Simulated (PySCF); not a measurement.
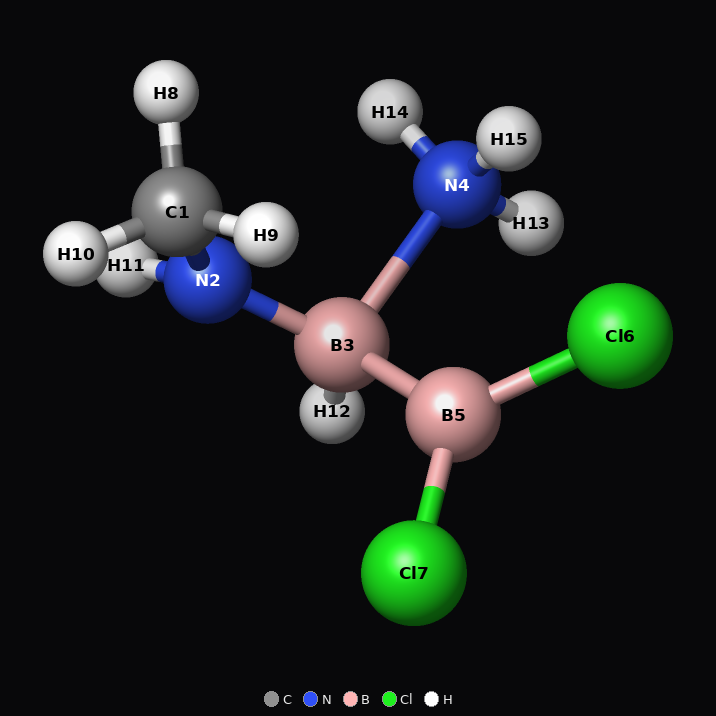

The computed structure is the end point of a GFN2-xTB optimisation. No frequency run is at hand to confirm it as a minimum. Method: B3LYP/pcJ-1 indirect spin-spin coupling, non-relativistic, gas phase (PySCF 2.14.0). Isotopes: 11B, 13C, 1H, 15N.

Give the spin–spin coupling constants of these pairs, with the number of bonds between them: N2/B3, N4/H15, N4/B5, C1/B5, N2/H14, B5/H15.

| pair | bonds apart | J (Hz) |
| --- | --- | --- |
| N2, B3 | 1 | −29.9 |
| N4, H15 | 1 | −73.7 |
| N4, B5 | 2 | −6.1 |
| C1, B5 | 3 | 5.1 |
| N2, H14 | 3 | −0.5 |
| B5, H15 | 3 | 1.5 |

The geometry is semi-empirical. Around B such bond lengths and angles can be off by a tenth of an ångström or more and by several degrees, and values that hang on the shape move with them.

Run time: the B3LYP/pcJ-1 indirect spin-spin coupling run behind this (15 atoms in its input) needed 99 s of wall time on one thread of Arm Neoverse V2, with a peak memory of 1.1 GiB. The host was shared with other jobs.
